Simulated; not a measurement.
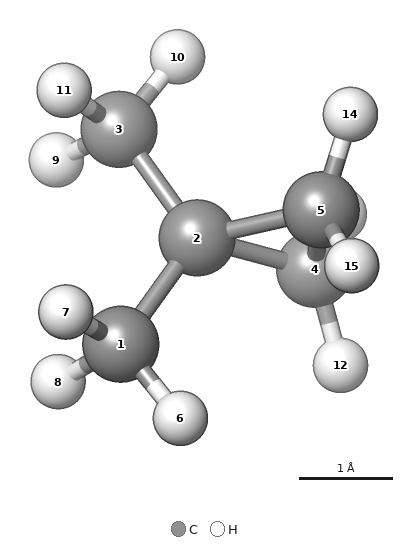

The structure as given in the input (ball-and-stick view, seen at a tilt; atoms are numbered from 1 in the order of the input). Bond lengths as drawn: C–C 1.50 to 1.53 Å and C–H 1.08 to 1.09 Å.

# C5H10: frequency calculation

System: C5H10 (1,1-dimethylcyclopropane), SMILES CC1(C)CC1.
Method: HF/STO-3G, RHF.

The geometry was optimised with HF/STO-3G. Figures and captions count atoms from 1; the log counts them from 0 in places.

Output
```
Functional definition: HF
  name "HF"
  exchange = exact_x
  correlation = 0
540 factors; integrals over basis functions are off by at most 1.5e-5 eV
mean field evaluation 1: about -5246.1551 eV, gradient 1.4e1 eV
mean field evaluation 2: about -5246.3758 eV, gradient 1.4e1 eV
mean field evaluation 4: about -5247.2270 eV, gradient 6.0e-1 eV
mean field evaluation 8: about -5247.2274 eV, gradient 2.3e-5 eV
mean field -5247.22739533 eV, -192.8320500800 hartree, gradient 2.7e-5 eV, S^2 0.000000; 0 other end points of the search recorded, 0 dependent functions left out
the calculation of the forces begins
reference -5247.22739533 eV, -192.8320500800 hartree; 20, 20 occupied and 15, 15 virtual orbitals, 540 factors
these checks for a lower state are left out or cut short: stability, starts, cluster_reference, orbital_swaps, neighbouring_geometries, increment
540 factors; integrals over basis functions are off by at most 1.5e-5 eV
mean field evaluation 16: about -5247.2272 eV, gradient 1.2e-6 eV
mean field -5247.22715651 eV, -192.8320413033 hartree, gradient 1.2e-6 eV, S^2 0.000000; 0 other end points of the search recorded, 0 dependent functions left out
[... from here on the field's lines of each further geometry are left out, up to the last ...]
the calculation of the forces begins
reference -5247.22737361 eV, -192.8320492816 hartree; 20, 20 occupied and 15, 15 virtual orbitals, 540 factors
these checks for a lower state are left out or cut short: stability, starts, cluster_reference, orbital_swaps, neighbouring_geometries, increment
540 factors; integrals over basis functions are off by at most 1.5e-5 eV
mean field -5247.22737317 eV, -192.8320492655 hartree, gradient 1.2e-6 eV, S^2 0.000000; 0 other end points of the search recorded, 0 dependent functions left out
the calculation of the forces begins
reference -5247.22737317 eV, -192.8320492655 hartree; 20, 20 occupied and 15, 15 virtual orbitals, 540 factors
Total energy: -5247.22739533 eV, -192.8320500800 hartree
Atom 0 at    -1.148510    -0.858947    -0.648423 Å, force    -0.000139     0.000067     0.000178 eV/Å
Atom 1 at     0.009707    -0.053314    -0.047650 Å, force     0.000139    -0.000655    -0.000665 eV/Å
Atom 2 at     1.392863    -0.483059    -0.551275 Å, force     0.000114     0.000186     0.000151 eV/Å
Atom 3 at    -0.114544     0.417827     1.379555 Å, force    -0.000036     0.001163    -0.000337 eV/Å
Atom 4 at    -0.217742     1.407121     0.251888 Å, force    -0.000207    -0.000218     0.001133 eV/Å
Atom 5 at    -2.101637    -0.514783    -0.259353 Å, force     0.000139     0.000115     0.000065 eV/Å
Atom 6 at    -1.163691    -0.756351    -1.730328 Å, force     0.000110     0.000049    -0.000145 eV/Å
Atom 7 at    -1.042981    -1.914167    -0.410411 Å, force     0.000162    -0.000147     0.000005 eV/Å
Atom 8 at     1.579353    -1.526332    -0.310281 Å, force    -0.000103    -0.000159     0.000044 eV/Å
Atom 9 at     2.173970     0.117538    -0.095828 Å, force    -0.000189     0.000017     0.000077 eV/Å
Atom 10 at     1.458558    -0.368384    -1.630074 Å, force    -0.000113    -0.000037    -0.000207 eV/Å
Atom 11 at    -1.014228     0.171040     1.924780 Å, force     0.000086     0.000187    -0.000257 eV/Å
Atom 12 at     0.774689     0.435653     1.993195 Å, force    -0.000109    -0.000037    -0.000328 eV/Å
Atom 13 at     0.601564     2.095353     0.101294 Å, force    -0.000061    -0.000226     0.000216 eV/Å
Atom 14 at    -1.187363     1.830793     0.032922 Å, force     0.000208    -0.000305     0.000070 eV/Å
Dipole moment:     0.004372    -0.024011    -0.021466 e Å
Vibrations: 202.80 227.57 371.22 388.80 403.88 452.98 819.69 926.56 1071.67 1084.82 1118.66 1152.91 1162.70 1254.70 1273.88 1361.99 1399.93 1411.47 1423.30 1573.39 1644.03 1739.19 1744.24 1754.74 1818.40 1826.22 1834.00 1834.12 1851.16 3563.69 3563.94 3646.25 3659.43 3740.91 3741.74 3751.54 3753.33 3804.96 3809.21 cm⁻¹, zero-point energy 4.473598 eV
```

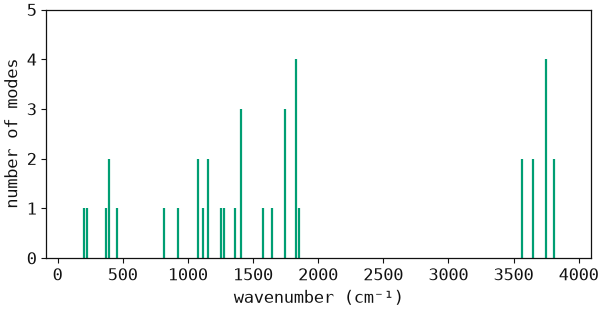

Harmonic vibrational wavenumbers from the force constants; neighbouring modes closer than 16 cm⁻¹ are counted in one stick. 39 modes from 203 to 3809 cm⁻¹, none imaginary.

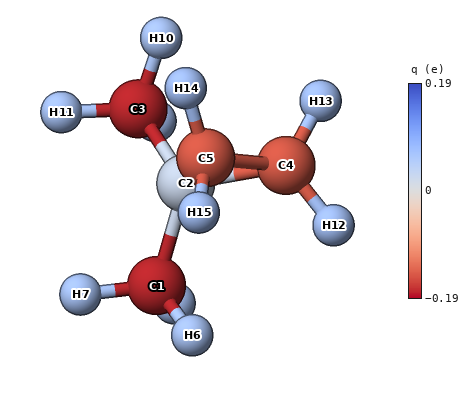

Mulliken charges, as the colour of each atom (ball-and-stick view, seen at a tilt; atoms are numbered from 1 in the order of the input). By element: C −0.18 to +0.02 and H +0.06 e.

The run was set up as follows.

The input
```yaml
crystal:
  periodic: [false, false, false]
  atoms:
    - {symbol: C, position_ang: [-1.148510, -0.858947, -0.648423]}
    - {symbol: C, position_ang: [0.009707, -0.053314, -0.047650]}
    - {symbol: C, position_ang: [1.392863, -0.483059, -0.551275]}
    - {symbol: C, position_ang: [-0.114544, 0.417827, 1.379555]}
    - {symbol: C, position_ang: [-0.217742, 1.407121, 0.251888]}
    - {symbol: H, position_ang: [-2.101637, -0.514783, -0.259353]}
    - {symbol: H, position_ang: [-1.163691, -0.756351, -1.730328]}
    - {symbol: H, position_ang: [-1.042981, -1.914167, -0.410411]}
    - {symbol: H, position_ang: [1.579353, -1.526332, -0.310281]}
    - {symbol: H, position_ang: [2.173970, 0.117538, -0.095828]}
    - {symbol: H, position_ang: [1.458558, -0.368384, -1.630074]}
    - {symbol: H, position_ang: [-1.014228, 0.171040, 1.924780]}
    - {symbol: H, position_ang: [0.774689, 0.435653, 1.993195]}
    - {symbol: H, position_ang: [0.601564, 2.095353, 0.101294]}
    - {symbol: H, position_ang: [-1.187363, 1.830793, 0.032922]}
basis:
  gaussian:
    orbitals: STO-3G
hamiltonian:
  xc: hf
phonons:
  temperatures:
    t_min: 298.15
    t_max: 298.15
    t_step: 1
```

Launched with:
```bash
dft run in.yaml --threads 1 --pin off --max-ram 3480MiB --events-out events.jsonl --progress --plain --runs-dir runs
```

Key numbers

```json
{"quantity": "outcome", "value": "converged"}
{"quantity": "total energy", "value": "−192.832050 hartree"}
{"quantity": "basis functions", "value": "35"}
{"quantity": "largest force", "value": "0.001 eV/Å"}
{"quantity": "zero-point energy", "value": "0.164402 hartree"}
{"quantity": "dipole moment", "value": "0.16 D"}
{"quantity": "wavenumbers, lowest and highest", "value": "203 and 3809 cm⁻¹"}
{"quantity": "hardware", "value": "1 thread of Arm Neoverse V2, 24 GiB of memory available, shared host"}
{"quantity": "wall time", "value": "57 s"}
{"quantity": "peak memory", "value": "0.081 GiB"}
```
